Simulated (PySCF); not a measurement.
```xyz
4
charge 0, multiplicity 1
B     0.4898    0.6822    0.6955
H     1.5164    0.0679    0.6381
H    -0.3500    0.5179    1.5332
F     0.2699    1.5983   -0.2244
```

Work out the structure from the coordinates.

It has 4 atoms: 1 boron, 1 fluorine and 2 hydrogen (BFH₂). This geometry has C2v symmetry. All atoms lie on one plane. Coordination: 1 B trigonal planar.

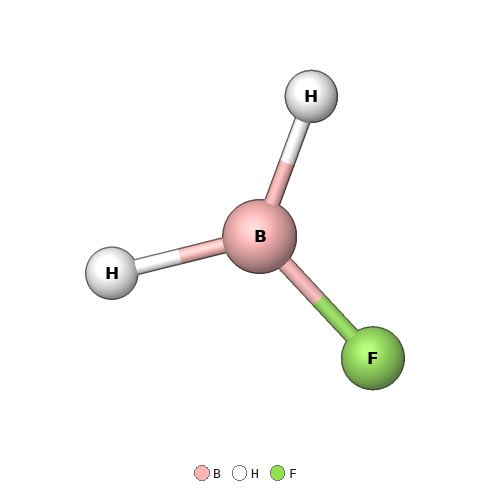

Figure made from data computed with PySCF.

Cost: a run of the PBE-D4/def2-TZVPP calculation behind this (4 atoms in its input) took 2.2 s on 4 threads of Arm Neoverse V1. The host was shared with other jobs.
